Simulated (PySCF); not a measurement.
C$_{5}$H$_{9}$NSi

```xyz
16

C    -2.2789   -0.0671   -0.6624
C    -1.3214   -0.4177    0.4744
Si    0.4110    0.3020    0.2107
C     0.4042    2.1304   -0.1099
N     0.3627    3.2576   -0.3146
C     1.8713   -0.6173   -0.5505
C     1.9970   -0.3796    0.9660
H    -3.2676   -0.4798   -0.4692
H    -1.9209   -0.4671   -1.6085
H    -2.3753    1.0118   -0.7655
H    -1.2512   -1.5023    0.5699
H    -1.7356   -0.0467    1.4139
H     1.7618   -1.6479   -0.8574
H     2.5863   -0.0934   -1.1682
H     2.7867    0.2897    1.2736
H     1.9623   -1.2635    1.5864
```

Geometry: GFN2-xTB, NEB image 0 of 0 to 8.

Theory: PBE0/pcSseg-1, SCF density, gas phase, non-relativistic (PySCF 2.14.0).

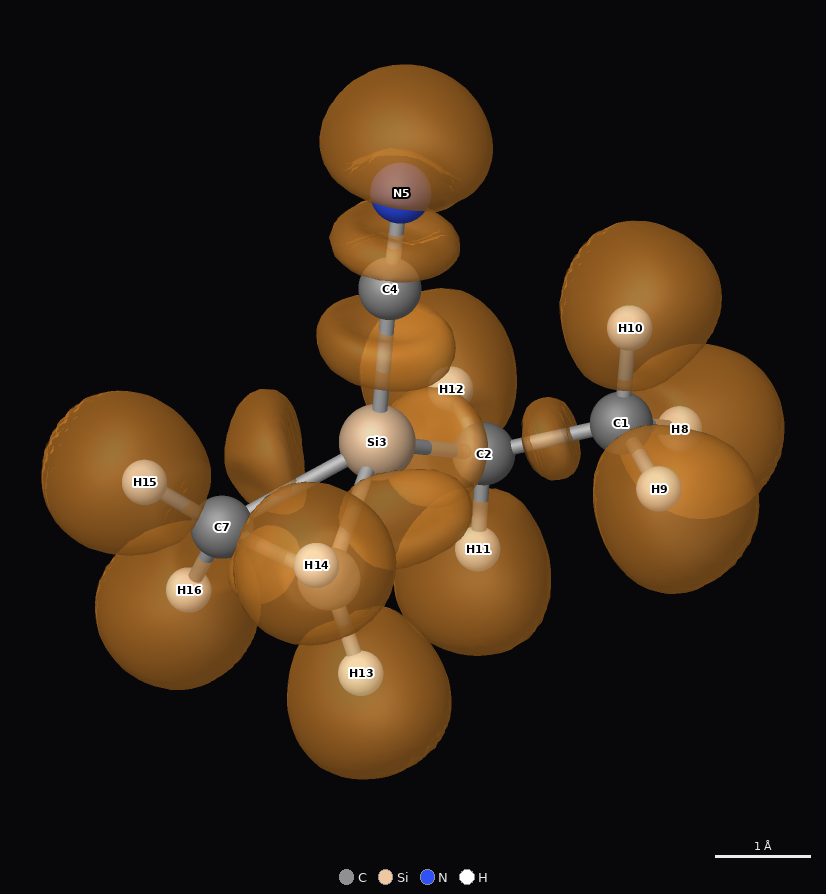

Figure 1. Isosurface of the electron localisation function at 0.8 (orange), seen at a tilt. Only the valence region is drawn (cores and ρ < 0.01 e/Å³ removed).

> Where are the electrons localised?

The ELF exceeds this value in two regions between bonded C–C atoms (shared pairs), one region between bonded C–N atoms (shared pairs), two regions between bonded C–Si atoms (shared pairs), nine regions around hydrogen nuclei, two regions on Si in which the atom's valence shell and bonds are merged and one lobe on N, pointing away from the bonds (lone pairs).


C–N (1.15 Å): the ELF peaks at about 0.90 between the atoms (a short, multiple covalent bond). C–C (1.53 Å): the ELF peaks at about 0.95 between the atoms, as expected for a covalent bond.

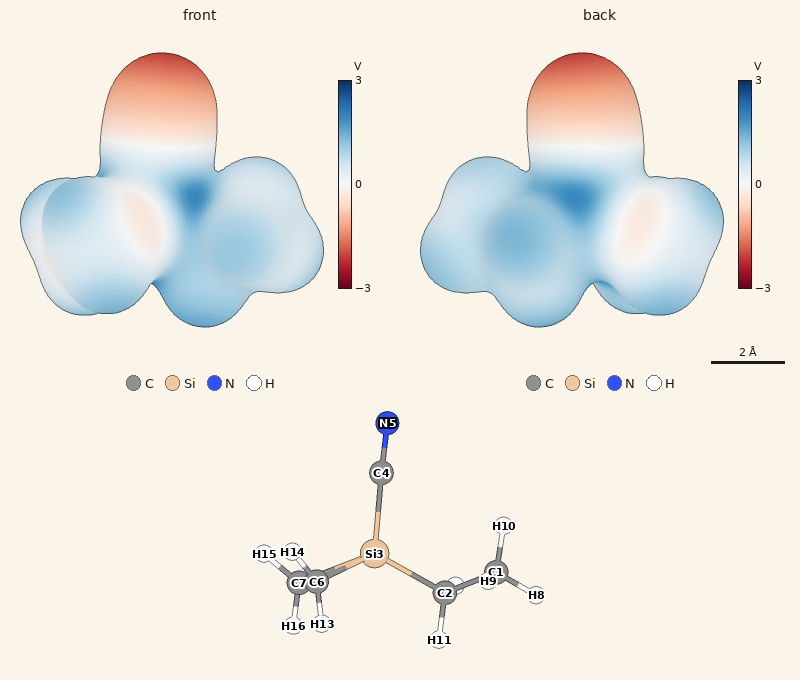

Figure 2. The electrostatic potential painted on the density surface at 0.004 e/bohr³, seen from the front and from behind; the colour scale runs from red (negative) to blue (positive). The bare structure is drawn below in the same view.

> Describe the electrostatic potential map.

The most negative region (about −2.0 V, or −46 kcal/mol for a unit charge) lies over N5, the most positive (about +1.9 V, or +44 kcal/mol for a unit charge) over Si3. N5 is a likely acceptor of a hydrogen bond.

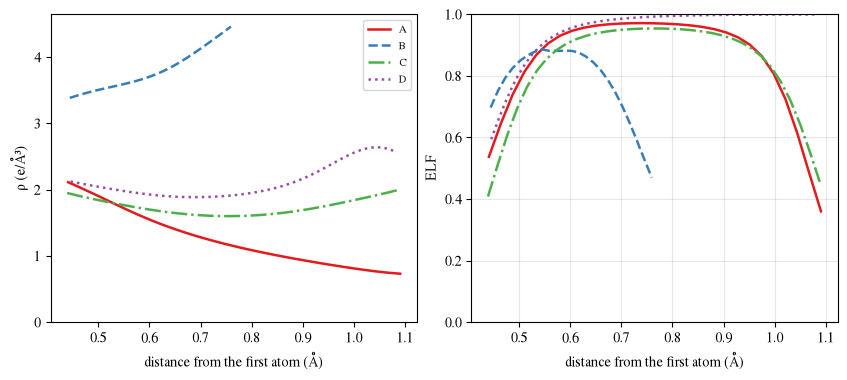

Figure 3. Electron density and electron localisation function along straight lines between neighbouring atoms. The curves leave out the atomic cores.

> Which curve belongs to which contact (C–C, C–H, C–N and C–Si)? The first atom named is at distance zero.

Curve A: C–Si (1.86 Å): the density is about 0.9 e/Å³ at the midpoint; the ELF peaks at about 1 between the atoms (localised, covalent bonding). Curve B: C–N (1.15 Å): ρ at the midpoint is about 3.6 e/Å³; the ELF peaks at about 0.90 between the atoms; a multiple bond. Curve C: C–C (1.53 Å): the density is about 1.6 e/Å³ at the midpoint; the ELF peaks at about 0.95 between the atoms: localised, covalent bonding. Curve D: C–H (1.08 Å): ρ is about 2 e/Å³ halfway; the ELF climbs to about 1 towards the hydrogen, as it does in any bond to H (a covalent bond by its length).

Timing: the PBE0/pcSseg-1 NMR shielding run behind this (16 atoms in its input) took 25 s (wall time) on one thread of Arm Neoverse V1, with a peak memory of 0.83 GiB. The host was shared, so the time is rough.
